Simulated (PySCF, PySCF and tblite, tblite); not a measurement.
# C₅H₈F₂: telling isomers apart by computed NMR, part 2 of 3

PySCF and tblite. Atoms count from 0. The steps go on from the part before.

## 6. GFN2-xTB relaxation, isomer B, conformer 1

What the job is given:

```
{"job": {"xc": "GFN2-xTB", "basis": "xTB", "kind": "relax"}, "charge": 0, "multiplicity": 1}
C     -2.186900     0.705500    -0.127600
C     -1.300400    -0.503500     0.017000
C      0.058600    -0.278100    -0.591500
C      1.208300    -0.268700     0.072500
F      1.170200    -0.496800     1.424300
C      2.547400    -0.050100    -0.542100
F      2.471800     0.164600    -1.887200
H     -2.342500     0.963300    -1.177700
H     -1.760900     1.580300     0.373700
H     -3.180000     0.510600     0.323400
H     -1.766000    -1.372000    -0.464000
H     -1.209100    -0.759800     1.091900
H      0.060500    -0.101900    -1.659500
H      3.197900    -0.921100    -0.380000
H      3.026700     0.836000    -0.091200
```

The program printed:

```text
step      E/eV     max force
  0    -659.13341    1.249
  1    -659.18020    0.748
  2    -659.19264    0.476
  3    -659.20396    0.246
  4    -659.20853    0.158
  5    -659.21053    0.117
  6    -659.21327    0.130
  7    -659.21447    0.108
  8    -659.21513    0.074
  9    -659.21546    0.064
 10    -659.21571    0.059
 11    -659.21591    0.048
 12    -659.21612    0.040
 13    -659.21631    0.034
 14    -659.21631    0.034
 15    -659.21639    0.026
 16    -659.21647    0.018
 17    -659.21650    0.024
 18    -659.21655    0.019
 19    -659.21663    0.019
 20    -659.21669    0.018
 21    -659.21673    0.017
 22    -659.21677    0.020
 23    -659.21682    0.023
 24    -659.21686    0.019
 25    -659.21690    0.014
 26    -659.21693    0.012
 27    -659.21696    0.013
 28    -659.21699    0.017
 29    -659.21701    0.014
 30    -659.21703    0.010
 31    -659.21704    0.011
 32    -659.21706    0.012
 33    -659.21707    0.013
 34    -659.21709    0.009
 35    -659.21710    0.009
 36    -659.21712    0.009
 37    -659.21713    0.012
 38    -659.21715    0.011
 39    -659.21716    0.011
 40    -659.21717    0.010
 41    -659.21719    0.009
 42    -659.21720    0.011
 43    -659.21721    0.011
 44    -659.21723    0.011
 45    -659.21724    0.013
 46    -659.21727    0.015
 47    -659.21731    0.018
 48    -659.21736    0.017
 49    -659.21739    0.014
 50    -659.21740    0.012
 51    -659.21742    0.012
 52    -659.21743    0.010
 53    -659.21745    0.008
 54    -659.21746    0.007
 55    -659.21746    0.008
 56    -659.21747    0.009
 57    -659.21748    0.011
 58    -659.21749    0.014
 59    -659.21751    0.012
 60    -659.21753    0.011
 61    -659.21754    0.010
 62    -659.21756    0.011
 63    -659.21758    0.012
 64    -659.21759    0.009
 65    -659.21760    0.009
 66    -659.21761    0.010
 67    -659.21763    0.014
 68    -659.21765    0.020
 69    -659.21769    0.017
 70    -659.21771    0.015
 71    -659.21772    0.013
 72    -659.21774    0.011
 73    -659.21775    0.012
 74    -659.21777    0.013
 75    -659.21779    0.010
 76    -659.21780    0.007
 77    -659.21780    0.006
 78    -659.21780    0.004
```

Relaxing gained 0.084 eV and moved the atoms by 0.07 Å on average (rms).

GFN2-xTB relaxation, isomer B, conformer 2:

What the job is given:

```
{"job": {"xc": "GFN2-xTB", "basis": "xTB", "kind": "relax"}, "charge": 0, "multiplicity": 1}
C     -2.100600     0.375900     0.119000
C     -1.260500    -0.862900     0.294800
C      0.248300    -0.705300     0.288900
C      0.960600     0.426800     0.116100
F      0.319400     1.596100    -0.042100
C      2.454600     0.459900     0.121200
F      3.012800    -0.768800     0.301700
H     -1.911500     0.857900    -0.843800
H     -1.918800     1.106800     0.914400
H     -3.175300     0.112100     0.159300
H     -1.525300    -1.588300    -0.481200
H     -1.532100    -1.336000     1.261300
H      0.781100    -1.633300     0.433600
H      2.822100     1.107100     0.926400
H      2.820800     0.859900    -0.828400
```

The program printed:

```text
step      E/eV     max force
  0    -659.02756    2.600
  1    -659.08127    1.982
  2    -659.11092    0.551
  3    -659.12208    0.405
  4    -659.13073    0.232
  5    -659.13357    0.165
  6    -659.13762    0.152
  7    -659.13949    0.126
  8    -659.14074    0.078
  9    -659.14134    0.043
 10    -659.14168    0.042
 11    -659.14189    0.039
 12    -659.14189    0.039
 13    -659.14197    0.028
 14    -659.14212    0.031
 15    -659.14217    0.020
 16    -659.14228    0.035
 17    -659.14232    0.027
 18    -659.14238    0.018
 19    -659.14242    0.020
 20    -659.14246    0.024
 21    -659.14250    0.023
 22    -659.14254    0.022
 23    -659.14258    0.022
 24    -659.14260    0.014
 25    -659.14262    0.015
 26    -659.14263    0.014
 27    -659.14266    0.018
 28    -659.14268    0.016
 29    -659.14269    0.008
 30    -659.14270    0.005
 31    -659.14270    0.006
 32    -659.14270    0.006
 33    -659.14271    0.005
 34    -659.14271    0.004
 35    -659.14271    0.004
```

Gain 0.115 eV; displacement 0.04 Å root mean square.

## 7. Shieldings, isomer B, conformer 1: PBE0/pcSseg-1 in acetonitrile

What the job is given:

```
{"job": {"xc": "PBE0", "basis": "pcSseg-1", "solvent": "acetonitrile", "kind": "nmr", "pop": false}, "charge": 0, "multiplicity": 1}
C     -2.226683     0.704940    -0.149250
C     -1.300253    -0.493117     0.052019
C      0.031335    -0.252360    -0.581525
C      1.192945    -0.296159     0.046098
F      1.275681    -0.588915     1.370289
C      2.559160    -0.058188    -0.527851
F      2.492176     0.196694    -1.868384
H     -2.370351     0.902921    -1.208990
H     -1.803675     1.593534     0.313289
H     -3.196596     0.509743     0.301106
H     -1.752751    -1.375526    -0.408996
H     -1.172874    -0.691612     1.116837
H      0.040020    -0.009863    -1.633300
H      3.193991    -0.942677    -0.389510
H      3.033459     0.808576    -0.049832
```

The program printed:

```text
coarse grid: 12568 points
cycle   1  E = -394.4108725344  dE =  7.582e-01  |g| = 6.412e-01  |ddm| = 3.278e+00
cycle   2  E = -394.3395816739  dE =  7.129e-02  |g| = 9.052e-01  |ddm| = 1.030e+00
cycle   3  E = -394.4854979410  dE = -1.459e-01  |g| = 7.850e-02  |ddm| = 6.290e-01
cycle   4  E = -394.4866982632  dE = -1.200e-03  |g| = 3.529e-02  |ddm| = 8.310e-02
cycle   5  E = -394.4869625993  dE = -2.643e-04  |g| = 8.866e-03  |ddm| = 2.883e-02
cycle   6  E = -394.4869765513  dE = -1.395e-05  |g| = 3.321e-03  |ddm| = 8.951e-03
cycle   7  E = -394.4869789700  dE = -2.419e-06  |g| = 4.793e-04  |ddm| = 2.670e-03
final grid: 122224 points
cycle   8  E = -394.5430554894  dE = -4.411e-05  |g| = 8.303e-03  |ddm| = 2.679e-02
cycle   9  E = -394.5430491274  dE =  6.362e-06  |g| = 1.052e-02  |ddm| = 1.377e-02
cycle  10  E = -394.5430713420  dE = -2.221e-05  |g| = 1.186e-03  |ddm| = 7.483e-03
cycle  11  E = -394.5430715685  dE = -2.264e-07  |g| = 2.042e-04  |ddm| = 9.988e-04
cycle  12  E = -394.5430715743  dE = -5.857e-09  |g| = 9.441e-05  |ddm| = 1.909e-04
cycle  13  E = -394.5430715761  dE = -1.760e-09  |g| = 1.995e-05  |ddm| = 7.826e-05
cycle  14  E = -394.5430715761  dE = -6.719e-11  |g| = 7.731e-06  |ddm| = 1.957e-05
converged SCF energy = -394.5430715761

GIAO shielding tensors (ppm)
atom      isotropic    diamagn.    paramagn.     s11        s22        s33       span
  0 C      170.537     246.980     -76.443    159.776    164.529    187.305     27.529
  1 C      165.739     246.508     -80.769    149.529    169.153    178.537     29.008
  2 C       72.692     259.864    -187.172    -32.775     90.296    160.555    193.331
  3 C       22.843     252.287    -229.444    -70.000     67.955     70.575    140.576
  4 F      311.687     477.389    -165.702    221.314    303.748    409.999    188.684
  5 C      104.162     240.392    -136.230     77.911     79.237    155.339     77.428
  6 F      444.268     474.068     -29.801    418.884    425.093    488.827     69.943
  7 H       30.551      29.501       1.050     26.485     28.787     36.380      9.895
  8 H       30.824      30.252       0.572     26.756     29.305     36.412      9.656
  9 H       30.367      28.104       2.263     25.874     27.547     37.679     11.805
 10 H       29.650      29.900      -0.250     24.610     27.972     36.370     11.760
 11 H       28.969      31.607      -2.638     24.026     29.469     33.411      9.384
 12 H       26.383      33.886      -7.503     23.458     24.490     31.201      7.742
 13 H       26.222      25.872       0.350     22.283     26.435     29.948      7.665
 14 H       26.201      26.593      -0.392     22.445     26.321     29.837      7.392
```

Run time: 18 s. Hardware: 1 thread of Arm Neoverse V1, shared host.

This run: HOMO -7.16 eV, LUMO 0.63 eV; dipole 0.33 D.

## 8. Shieldings, isomer B, conformer 2: PBE0/pcSseg-1 in acetonitrile

What the job is given:

```
{"job": {"xc": "PBE0", "basis": "pcSseg-1", "solvent": "acetonitrile", "kind": "nmr", "pop": false}, "charge": 0, "multiplicity": 1}
C     -2.098973     0.379926     0.121610
C     -1.271838    -0.884772     0.307097
C      0.213488    -0.707310     0.286802
C      0.934108     0.388834     0.129012
F      0.407403     1.625978    -0.053516
C      2.435589     0.472829     0.121730
F      3.006461    -0.755530     0.298671
H     -1.883221     0.846958    -0.835441
H     -1.889533     1.098521     0.909257
H     -3.157896     0.133325     0.153334
H     -1.526340    -1.605594    -0.476799
H     -1.532632    -1.354820     1.260960
H      0.779429    -1.618795     0.421932
H      2.787223     1.120886     0.934696
H      2.792316     0.867555    -0.838143
```

The program printed:

```text
coarse grid: 12568 points
cycle   1  E = -394.4107149675  dE =  7.638e-01  |g| = 6.346e-01  |ddm| = 3.312e+00
cycle   2  E = -394.3479078003  dE =  6.281e-02  |g| = 8.800e-01  |ddm| = 1.032e+00
cycle   3  E = -394.4833441721  dE = -1.354e-01  |g| = 7.764e-02  |ddm| = 6.193e-01
cycle   4  E = -394.4844906100  dE = -1.146e-03  |g| = 3.500e-02  |ddm| = 7.969e-02
cycle   5  E = -394.4847614730  dE = -2.709e-04  |g| = 7.955e-03  |ddm| = 2.868e-02
cycle   6  E = -394.4847722543  dE = -1.078e-05  |g| = 3.488e-03  |ddm| = 8.179e-03
cycle   7  E = -394.4847749012  dE = -2.647e-06  |g| = 4.633e-04  |ddm| = 2.686e-03
final grid: 122224 points
cycle   8  E = -394.5400285201  dE = -4.705e-05  |g| = 8.410e-03  |ddm| = 3.219e-02
cycle   9  E = -394.5400224072  dE =  6.113e-06  |g| = 1.056e-02  |ddm| = 1.398e-02
cycle  10  E = -394.5400450047  dE = -2.260e-05  |g| = 1.182e-03  |ddm| = 7.349e-03
cycle  11  E = -394.5400452189  dE = -2.143e-07  |g| = 2.117e-04  |ddm| = 9.666e-04
cycle  12  E = -394.5400452254  dE = -6.503e-09  |g| = 7.722e-05  |ddm| = 1.829e-04
cycle  13  E = -394.5400452266  dE = -1.188e-09  |g| = 1.779e-05  |ddm| = 6.826e-05
cycle  14  E = -394.5400452267  dE = -4.570e-11  |g| = 6.007e-06  |ddm| = 1.739e-05
converged SCF energy = -394.5400452267

GIAO shielding tensors (ppm)
atom      isotropic    diamagn.    paramagn.     s11        s22        s33       span
  0 C      172.890     247.602     -74.712    164.490    172.741    181.438     16.948
  1 C      160.606     246.358     -85.752    151.809    160.261    169.748     17.939
  2 C       76.685     259.371    -182.686    -23.624     89.149    164.531    188.155
  3 C       22.359     251.596    -229.237    -68.763     63.346     72.496    141.259
  4 F      318.368     477.926    -159.558    227.529    297.712    429.863    202.334
  5 C      104.118     240.736    -136.618     78.425     79.004    154.926     76.501
  6 F      441.731     473.337     -31.606    413.106    422.660    489.426     76.320
  7 H       30.143      31.036      -0.893     26.155     29.219     35.054      8.899
  8 H       30.146      30.711      -0.564     26.169     29.210     35.059      8.891
  9 H       30.488      27.929       2.558     25.698     28.018     37.748     12.050
 10 H       29.280      29.693      -0.413     24.253     28.155     35.431     11.178
 11 H       29.281      29.305      -0.024     24.251     28.160     35.433     11.182
 12 H       26.455      33.104      -6.649     22.967     25.053     31.344      8.378
 13 H       26.318      26.368      -0.051     22.490     26.608     29.855      7.364
 14 H       26.321      26.707      -0.386     22.490     26.618     29.856      7.366
```

It took 17 s on 1 thread of Arm Neoverse V1, shared host.

Key values: HOMO -7.12 eV, LUMO 0.76 eV; dipole 0.35 D.

## 9. The ensemble, isomer B: properties at PBE0/pcSseg-1 in acetonitrile

What the job is given:

```
{"job": {"study": "conf", "smiles": "CC/C=C(\\F)CF", "search": {"seed": 9213, "n_embed": 90, "ff_keep": 18, "window": 2.5, "nmax": 6, "temps": [250, 298.15, 350], "t_ref": 298.15, "order": 0.001}, "level": {"nmr": {"xc": "PBE0", "basis": "pcSseg-1", "solvent": "acetonitrile"}}, "kind": "conf"}, "charge": 0, "multiplicity": 1}
C     -2.226683     0.704940    -0.149250
C     -1.300253    -0.493117     0.052019
C      0.031335    -0.252360    -0.581525
C      1.192945    -0.296159     0.046098
F      1.275681    -0.588915     1.370289
C      2.559160    -0.058188    -0.527851
F      2.492176     0.196694    -1.868384
H     -2.370351     0.902921    -1.208990
H     -1.803675     1.593534     0.313289
H     -3.196596     0.509743     0.301106
H     -1.752751    -1.375526    -0.408996
H     -1.172874    -0.691612     1.116837
H      0.040020    -0.009863    -1.633300
H      3.193991    -0.942677    -0.389510
H      3.033459     0.808576    -0.049832
```

The program printed:

```text
conformer  sym    E(xTB)   E(DFT)   G(298.15 K)  weight  dipole/D
    1     C1      0.000    0.000    0.000   0.9841    0.327
    2     Cs      1.732    1.747    2.445   0.0159    0.352

mean shielding (ppm) by class
class atoms           250 K   298.15 K      350 K
  0 C  0            170.558    170.574    170.595
  1 C  1            165.694    165.658    165.612
  2 C  2             72.727     72.755     72.791
  3 C  3             22.839     22.836     22.831
  4 F  4            311.746    311.793    311.853
  5 C  5            104.162    104.161    104.161
  6 F  6            444.245    444.227    444.205
  7 H  7,8,9         30.578     30.575     30.572
  8 H  10,11         29.309     29.309     29.309
  9 H  12            26.384     26.384     26.385
 10 H  13,14         26.212     26.213     26.214
```

The search (ETKDG, MMFF94s, GFN2-xTB) embedded 90 structures, kept 5 distinct ones after the force field and 2 after xTB; 2 were carried on (window 2.5 kcal/mol at the search's own energies). Energies: PBE0/pcSseg-1 in acetonitrile with D3(BJ).

The conformers at 298 K:

```csv
no.,group,mirror pair,ΔE xTB,ΔE DFT,ΔG,weight (%),μ (D),C0–C1–C2–C3 (°),F4–C3–C5–F6 (°),"A, B, C (GHz)"
1,C1,yes,0.00,0.00,0.00,98.4,0.33,123,178,"4.16, 1.46, 1.15"
2,Cs,no,1.73,1.75,2.44,1.6,0.35,0,-180,"5.14, 1.51, 1.19"
```

Energies in kcal/mol. ΔG holds xTB vibrations and rotation, symmetry numbers and mirror pairs.

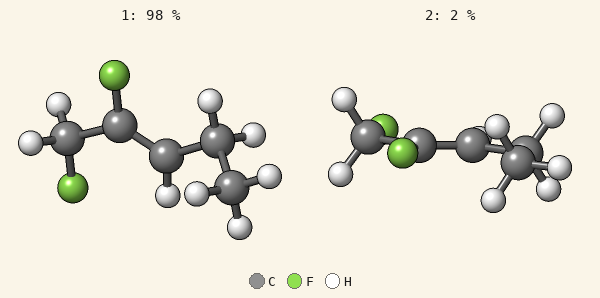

The conformers with their weights.

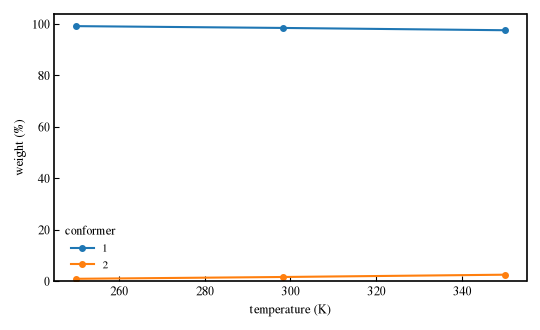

Weights against temperature.

Other ways of weighting, at the same temperature:

```csv
scheme,1,2,mean μ (D)
DFT free energy,98,2,0.33
"DFT energy, symmetry counted",97,3,0.33
DFT energy alone,95,5,0.33
"xTB energy, symmetry counted",97,3,0.33
xTB free energy,98,2,0.33
lowest conformer only,100,0,0.33
equal weights,50,50,0.34
conformers found from three starts alone,100,0,0.33
```

Shifts against references run at the same level (¹³C TMS 187.9, ¹⁹F CFCl3 174.7, ¹H TMS 31.69 ppm of shielding), by class of atoms, at 298 K:

```csv
atoms,environment,no. 1,no. 2,average
C3,fully substituted alkene carbon,165.0,165.5,165.0
C2,alkene CH,115.2,111.2,115.1
C5,allylic sp3 CH2 bonded to F,83.7,83.7,83.7
C1,allylic sp3 CH2,22.1,27.3,22.2
C0,methyl carbon,17.3,15.0,17.3
"H13, H14",hydrogen on an allylic sp3 CH2 bonded to F,5.48,5.37,5.48
H12,hydrogen on an alkene CH,5.31,5.24,5.31
"H10, H11",hydrogen on an allylic sp3 CH2,2.38,2.41,2.38
"H7, H8, H9",hydrogen on a methyl carbon,1.11,1.43,1.12
F4,vinylic fluorine,-137.0,-143.7,-137.1
F6,fluorine on an sp3 carbon,-269.6,-267.1,-269.6
```

Effective distances for nuclear Overhauser effects, ⟨r⁻⁶⟩^(−1/6) over all pairs of two classes (Å): H7···H10 2.61; H10···H12 2.74; H7···H12 2.96; H12···H13 3.50.

## 10. Shieldings, isomer A, conformer 1: LC-wPBE/pcSseg-1 in dimethylsulfoxide

What the job is given:

```
{"job": {"xc": "LC-wPBE", "basis": "pcSseg-1", "solvent": "dimethylsulfoxide", "kind": "nmr", "pop": false}, "charge": 0, "multiplicity": 1}
C     -2.035875    -0.225843    -0.747091
C     -0.544706     0.051325    -0.957751
C     -0.002321     0.920611     0.139754
C      1.010799     0.602841     0.928013
F      1.384823     1.467837     1.890780
C      1.883362    -0.617060     0.935510
F      2.242545    -0.947519    -0.344932
H     -2.417685    -0.837781    -1.564248
H     -2.194623    -0.756746     0.192048
H     -2.598045     0.708093    -0.717603
H     -0.410522     0.565685    -1.915798
H      0.001402    -0.893793    -1.006149
H     -0.496190     1.874909     0.290627
H      2.801419    -0.414269     1.496531
H      1.371203    -1.490300     1.358397
```

The program printed:

```text
coarse grid: 12568 points
cycle   1  E = -394.5689115671  dE =  1.075e+00  |g| = 7.110e-01  |ddm| = 3.246e+00
cycle   2  E = -394.5824738459  dE = -1.356e-02  |g| = 7.503e-01  |ddm| = 7.961e-01
cycle   3  E = -394.6635625269  dE = -8.109e-02  |g| = 4.788e-02  |ddm| = 3.965e-01
cycle   4  E = -394.6640864448  dE = -5.239e-04  |g| = 1.760e-02  |ddm| = 5.637e-02
cycle   5  E = -394.6641632323  dE = -7.679e-05  |g| = 6.899e-03  |ddm| = 2.260e-02
cycle   6  E = -394.6641740870  dE = -1.085e-05  |g| = 1.392e-03  |ddm| = 6.297e-03
cycle   7  E = -394.6641749489  dE = -8.618e-07  |g| = 8.065e-04  |ddm| = 2.435e-03
final grid: 122224 points
cycle   8  E = -394.7377225225  dE = -6.282e-05  |g| = 1.242e-02  |ddm| = 2.821e-02
cycle   9  E = -394.7377203643  dE =  2.158e-06  |g| = 1.354e-02  |ddm| = 1.468e-02
cycle  10  E = -394.7377443926  dE = -2.403e-05  |g| = 4.583e-04  |ddm| = 6.424e-03
cycle  11  E = -394.7377444524  dE = -5.979e-08  |g| = 2.443e-04  |ddm| = 6.147e-04
cycle  12  E = -394.7377444507  dE =  1.686e-09  |g| = 4.346e-05  |ddm| = 2.213e-04
cycle  13  E = -394.7377444511  dE = -4.143e-10  |g| = 1.844e-05  |ddm| = 4.990e-05
converged SCF energy = -394.7377444511

GIAO shielding tensors (ppm)
atom      isotropic    diamagn.    paramagn.     s11        s22        s33       span
  0 C      175.060     247.339     -72.279    164.849    170.027    190.303     25.454
  1 C      170.295     246.647     -76.351    159.769    171.799    179.317     19.549
  2 C       65.882     260.154    -194.273    -38.447     81.989    154.104    192.551
  3 C       22.996     255.217    -232.222    -80.231     72.201     77.017    157.248
  4 F      301.762     475.335    -173.573    246.267    316.408    342.612     96.344
  5 C      106.525     241.651    -135.126     75.799     86.404    157.373     81.574
  6 F      437.746     476.171     -38.425    400.546    411.242    501.449    100.902
  7 H       30.431      28.606       1.825     25.825     27.613     37.856     12.031
  8 H       30.752      30.210       0.542     26.420     29.285     36.551     10.131
  9 H       30.562      29.380       1.182     26.382     28.535     36.769     10.387
 10 H       29.648      30.355      -0.706     24.750     28.234     35.961     11.211
 11 H       29.261      32.302      -3.041     23.347     29.279     35.156     11.809
 12 H       25.762      32.023      -6.261     23.197     25.330     28.760      5.563
 13 H       26.373      26.335       0.037     22.164     26.530     30.424      8.260
 14 H       25.934      28.360      -2.426     23.169     25.259     29.375      6.206
```

It took 20 s on 1 thread of Arm Neoverse V1, shared host.

This run: HOMO -9.87 eV, LUMO 2.53 eV; dipole 1.55 D.

## 11. Single-point energy, isomer A, conformer 1: OPBE/6-31+G* in dimethylsulfoxide

Changed since step 10:

```diff
@@ -1,2 +1,2 @@
-{"job": {"xc": "LC-wPBE", "basis": "pcSseg-1", "solvent": "dimethylsulfoxide", "kind": "nmr", "pop": false}, "charge": 0, "multiplicity": 1}
+{"job": {"xc": "OPBE", "basis": "6-31+G*", "solvent": "dimethylsulfoxide", "kind": "sp"}, "charge": 0, "multiplicity": 1}
 C     -2.035875    -0.225843    -0.747091
```

The program printed:

```text
coarse grid: 12568 points
cycle   1  E = -394.7805910722  dE =  6.112e-01  |g| = 6.661e-01  |ddm| = 4.713e+00
cycle   2  E = -394.6020111313  dE =  1.786e-01  |g| = 1.138e+00  |ddm| = 4.138e+00
cycle   3  E = -394.8681610899  dE = -2.661e-01  |g| = 1.789e-01  |ddm| = 3.036e+00
cycle   4  E = -394.8758438864  dE = -7.683e-03  |g| = 5.627e-02  |ddm| = 4.342e-01
cycle   5  E = -394.8764708815  dE = -6.270e-04  |g| = 2.453e-02  |ddm| = 1.285e-01
cycle   6  E = -394.8766084731  dE = -1.376e-04  |g| = 4.135e-03  |ddm| = 3.971e-02
cycle   7  E = -394.8766119950  dE = -3.522e-06  |g| = 1.530e-03  |ddm| = 1.360e-02
final grid: 122224 points
cycle   8  E = -394.8280778711  dE = -1.117e-04  |g| = 1.382e-02  |ddm| = 3.731e-01
cycle   9  E = -394.8280438748  dE =  3.400e-05  |g| = 1.875e-02  |ddm| = 7.325e-02
cycle  10  E = -394.8281218378  dE = -7.796e-05  |g| = 2.091e-03  |ddm| = 4.362e-02
cycle  11  E = -394.8281227550  dE = -9.172e-07  |g| = 4.513e-04  |ddm| = 3.635e-03
cycle  12  E = -394.8281227908  dE = -3.584e-08  |g| = 1.754e-04  |ddm| = 1.075e-03
cycle  13  E = -394.8281227974  dE = -6.566e-09  |g| = 5.160e-05  |ddm| = 4.628e-04
cycle  14  E = -394.8281227979  dE = -5.101e-10  |g| = 2.391e-05  |ddm| = 1.070e-04
converged SCF energy = -394.8281227979
```

It took 7.3 s on 1 thread of Arm Neoverse V1, shared host.

Key values: HOMO -5.89 eV, LUMO -0.83 eV; dipole 1.56 D.

[end of part 2 of 3]
